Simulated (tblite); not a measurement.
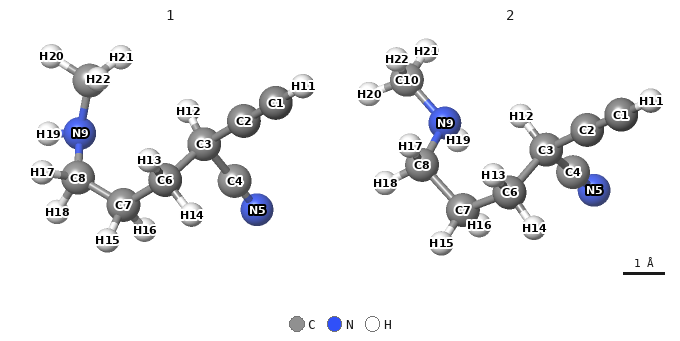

Two geometries of C8H12N2, drawn at one scale. One is the start of a relaxation, the other its converged end. Style: ball-and-stick. Shown at a tilt.

Computed with GFN2-xTB geometry optimisation, gas phase (tblite). 

**Which geometry has the lower energy?**

Structure 2 is the relaxed one. The largest move after the best rigid fit is that of H19, 1.73 Å. By element the largest moves are H 1.73 Å, N 0.77 Å, C 0.70 Å. Some distances before and after: C8–H18 1.187 → 1.105 Å, C7–C8 1.449 → 1.529 Å, C8–H17 1.172 → 1.096 Å, C6–C7 1.457 → 1.529 Å. Among the angles between lasting bonds that change: C7–C8–N9 127.4° → 111.8°, C6–C7–C8 126.5° → 113.6°, H17–C8–H18 96.3° → 107.4°. Among other motions, groups turn about N9–C10 by about 50°. After 171 geometry steps the energy has fallen by 150.0 kJ/mol. The run took 1.2 s on 1 thread of Arm Neoverse V2, with other jobs on the host.
